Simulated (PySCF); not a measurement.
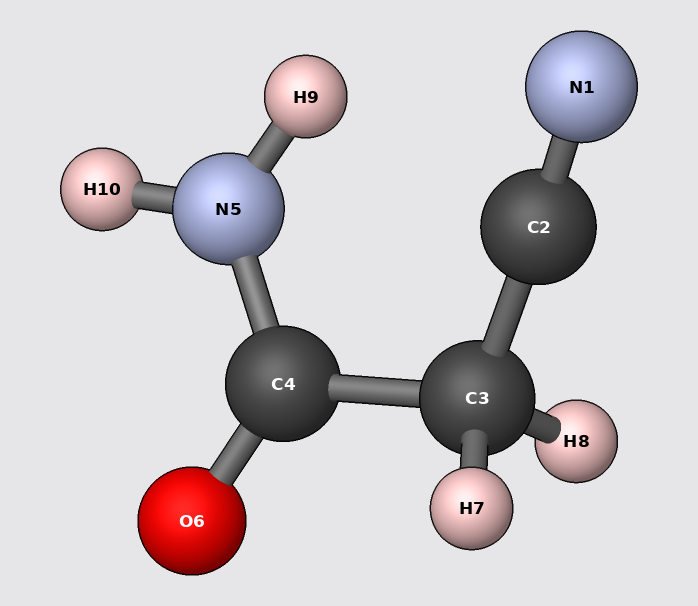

The questions are on isotropic NMR shieldings of the N atoms. Geometry: an image of a reaction path computed with GFN2-xTB, not a minimum. Properties computed with GIAO PBE0/pcSseg-1 NMR shielding, non-relativistic, gas phase (PySCF 2.14.0).

Give the isotropic NMR shieldings of the N atoms atom by atom.

```json
{"atom": "N1", "σ (ppm)": "−41.2"}
{"atom": "N5", "σ (ppm)": "149.9"}
```

The PBE0/pcSseg-1 NMR shielding run behind this (10 atoms in its input) needed 19 s on one thread (processor not recorded).
